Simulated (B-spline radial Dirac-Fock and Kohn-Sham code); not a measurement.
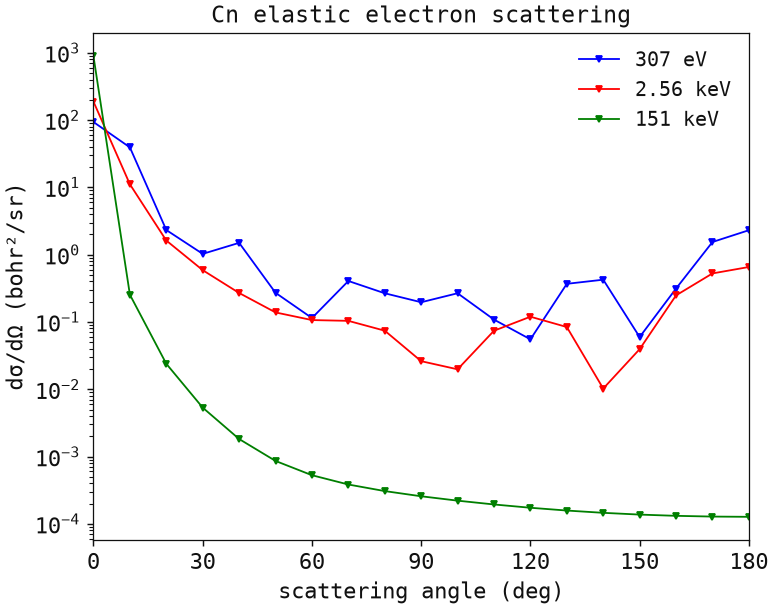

Differential cross section for elastic electron scattering against angle at 307 eV, 2.56 keV and 151 keV, computed at the marked angles. Species: neutral copernicium. Computed with a B-spline radial atomic code: Dirac partial waves in the static Dirac–Fock field with Furness–McCarthy exchange, no polarisation or absorption.

Where are the minima at 307 eV?

Answer. Near 30° (1.0 bohr²/sr), 60° (0.11 bohr²/sr), 90° (0.20 bohr²/sr), 120° (0.055 bohr²/sr) and 150° (0.060 bohr²/sr), to the spacing of the grid.

What does this calculation give for the integrated and first transport cross sections at 307 eV, and for the share scattered backwards?

Answer. 14.4 and 3.90 bohr²; 11 % goes into the backward hemisphere.

By what factor does the cross section at 307 eV drop from 0° to 180°?

Answer. From 93.5 to 2.3 bohr²/sr, a factor of 41.
